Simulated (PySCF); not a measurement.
Excited-state calculation, with input and output: C6H10NP

- system: C6H10NP, SMILES CCc1pccn1C
- method: TDDFT PBE0/def2-SVPD, vertical, gas phase, core orbitals frozen in the response (PySCF 2.14.0)

The geometry comes from this level: GFN2-xTB.

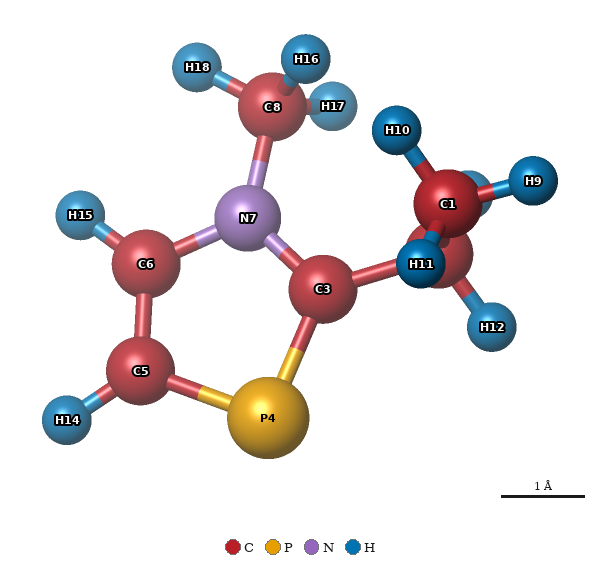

**Figure 1.** The input geometry (ball-and-stick view, seen at a tilt; atoms are numbered from 1 in the order of the input).

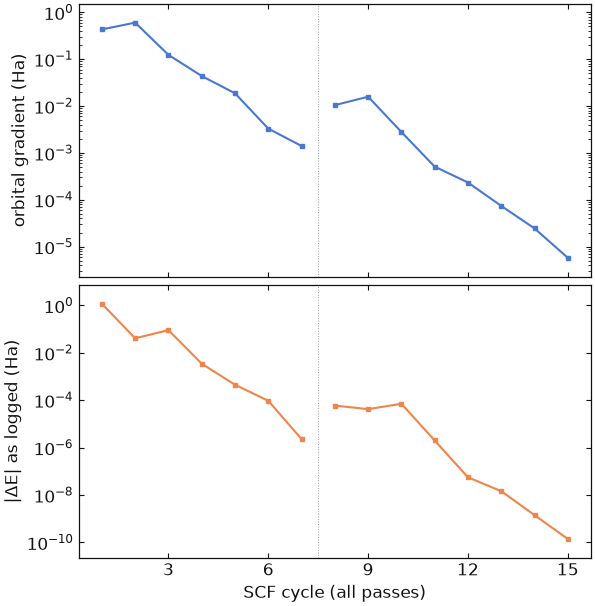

**Figure 2.** Convergence of the self-consistent field: orbital gradient and size of the energy change against the SCF cycle. The dotted line marks the change from a coarse to the final integration grid. The first 7 cycles use a coarse grid, the final grid takes over at cycle 8, and the field converges after 15 cycles in all.

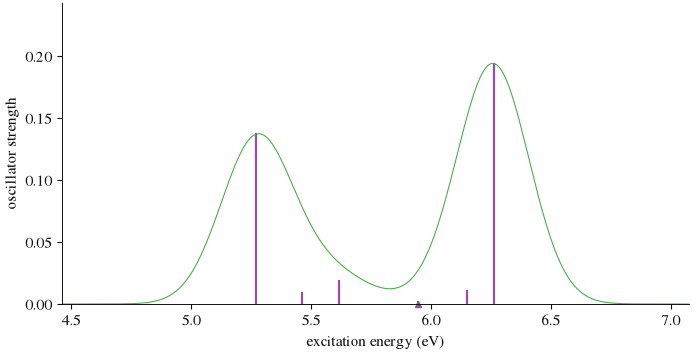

**Figure 3.** Computed excitations as sticks (degenerate states added up, dark ones marked on the axis), with a Gaussian envelope of 0.35 eV full width at half maximum, scaled to the tallest. Of the 6 states the lowest lies at 5.27 eV (f = 0.138); the strongest line is at 6.26 eV, or 198 nm (f = 0.194).

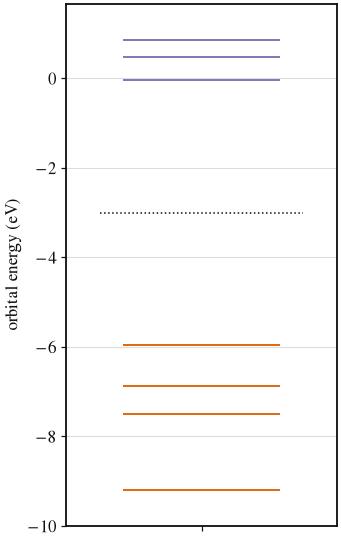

**Figure 4.** Orbital energies near the frontier; the dotted line parts filled from empty levels, and levels within 0.02 eV of each other stand side by side. Highest filled −5.97 eV, lowest empty −0.05 eV, 5.92 eV apart.

The input and output of the run follow.

## Input file
```
{"job": {"kind": "uv", "xc": "PBE0", "basis": "def2-SVPD", "nstates": 6, "ntriplets": 2}, "charge": 0, "multiplicity": 1}
C      2.227644    -0.200234     0.711972
C      1.489631     0.045463    -0.607077
C      0.102768    -0.511526    -0.567518
P     -0.337264    -2.118468    -1.026555
C     -1.987897    -1.756573    -0.547841
C     -2.109879    -0.483851    -0.083448
N     -0.944245     0.210484    -0.087757
C     -0.857453     1.584040     0.333051
H      3.243472     0.184316     0.656428
H      1.720868     0.284355     1.543955
H      2.267330    -1.268147     0.914184
H      2.036086    -0.457187    -1.407666
H      1.474078     1.115414    -0.829559
H     -2.802336    -2.454071    -0.613222
H     -3.007694    -0.004862     0.267054
H     -0.118003     1.702330     1.126820
H     -0.578413     2.230239    -0.503358
H     -1.827452     1.904595     0.708881
```

The first line tells a small driver script what to run in PySCF; the rest is the geometry in Å.

Launch command:
```bash
OMP_NUM_THREADS=1 python <driver script> task.json out
```

## Output
```
coarse grid: 15408 points
cycle   1  E = -629.8561425917  dE =  1.170e+00  |g| = 4.303e-01  |ddm| = 8.038e+00
cycle   2  E = -629.8151984888  dE =  4.094e-02  |g| = 6.007e-01  |ddm| = 2.484e+00
cycle   3  E = -629.9054413867  dE = -9.024e-02  |g| = 1.234e-01  |ddm| = 1.214e+00
cycle   4  E = -629.9089045466  dE = -3.463e-03  |g| = 4.361e-02  |ddm| = 3.076e-01
cycle   5  E = -629.9093513706  dE = -4.468e-04  |g| = 1.870e-02  |ddm| = 1.189e-01
cycle   6  E = -629.9094454971  dE = -9.413e-05  |g| = 3.294e-03  |ddm| = 3.473e-02
cycle   7  E = -629.9094477662  dE = -2.269e-06  |g| = 1.403e-03  |ddm| = 1.009e-02
final grid: 143888 points
cycle   8  E = -629.9867213131  dE = -5.878e-05  |g| = 1.043e-02  |ddm| = 1.836e-01
cycle   9  E = -629.9866795392  dE =  4.177e-05  |g| = 1.579e-02  |ddm| = 4.688e-02
cycle  10  E = -629.9867499150  dE = -7.038e-05  |g| = 2.791e-03  |ddm| = 3.267e-02
cycle  11  E = -629.9867518985  dE = -1.983e-06  |g| = 5.090e-04  |ddm| = 5.510e-03
cycle  12  E = -629.9867519539  dE = -5.542e-08  |g| = 2.335e-04  |ddm| = 1.481e-03
cycle  13  E = -629.9867519682  dE = -1.437e-08  |g| = 7.400e-05  |ddm| = 5.930e-04
cycle  14  E = -629.9867519696  dE = -1.402e-09  |g| = 2.449e-05  |ddm| = 1.740e-04
cycle  15  E = -629.9867519698  dE = -1.387e-10  |g| = 5.783e-06  |ddm| = 5.061e-05
converged SCF energy = -629.9867519698

Static polarisability (au): isotropic 102.078, principal 74.461 112.204 119.569

Singlet excitations
state   eV       nm        f      main configurations
  1   5.2721    235.2   0.13772   H->L 0.85
  2   5.4638    226.9   0.00989   H->L+1 0.88
  3   5.6145    220.8   0.01937   H->L+2 0.49, H-1->L 0.45
  4   5.9464    208.5   0.00211   H->L+3 0.58, H->L+4 0.31
  5   6.1489    201.6   0.01158   H-2->L 0.87
  6   6.2631    198.0   0.19406   H->L+2 0.37, H-1->L 0.36

Triplet excitations (Tamm-Dancoff, eV): 3.5129 4.6999
```

## Results in brief

```json
{"quantity": "outcome", "value": "converged"}
{"quantity": "total energy", "value": "−629.986752 hartree"}
{"quantity": "HOMO", "value": "−5.97 eV"}
{"quantity": "LUMO", "value": "−0.05 eV"}
{"quantity": "dipole moment", "value": "3.85 D"}
{"quantity": "mean polarisability", "value": "102.08 a.u."}
{"quantity": "lowest singlet excitation", "value": "5.27 eV"}
{"quantity": "hardware", "value": "1 CPU thread, shared host"}
{"quantity": "wall time", "value": "54 s"}
{"quantity": "peak memory", "value": "0.99 GiB"}
```

Hardware: one thread of Arm Neoverse V1. The machine was shared with other jobs.
